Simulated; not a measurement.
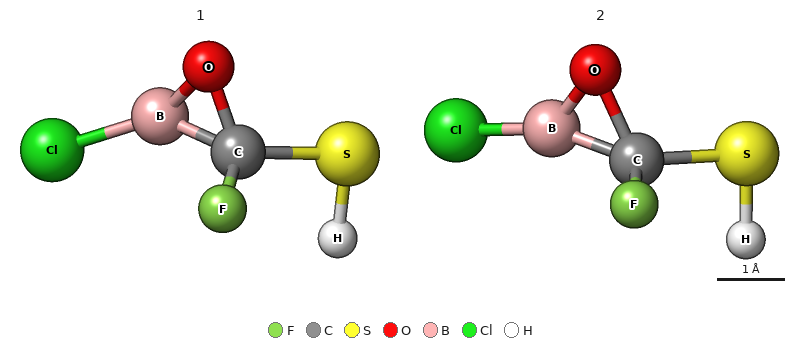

Two geometries of CHBClFOS (coarse preliminary run), drawn at one scale. One is the start of a relaxation, the other its converged end. Style: ball-and-stick. Shown from a free direction.

Theory: RKS PBE-D4/def2-SVP. (force threshold 0.03 eV/Å; at most 200 steps)

**Which of the two is the end point?**

Structure 2 is the relaxed one. The start comes from a force field. The energy falls by 1.058 eV in 7 geometry steps. The largest force component goes from 3.2 to 0.023 eV/Å. The largest move after the best rigid fit is that of the Cl atom, 0.31 Å. Largest moves by element: Cl 0.31 Å, B 0.26 Å, O 0.24 Å, F 0.22 Å, C 0.14 Å, H 0.13 Å. Among the contacts that change: B–Cl 1.858 → 1.724 Å, C–O 1.371 → 1.499 Å, B–O 1.479 → 1.352 Å, B–C 1.562 → 1.523 Å. Among the angles between lasting bonds that change: C–B–Cl 142.0° → 159.8°, O–B–Cl 148.7° → 137.6°, C–B–O 53.5° → 62.5°. Among other motions, torsion angles change about B–O by about 45°. The run took of the order of 80 core-seconds on a shared host.
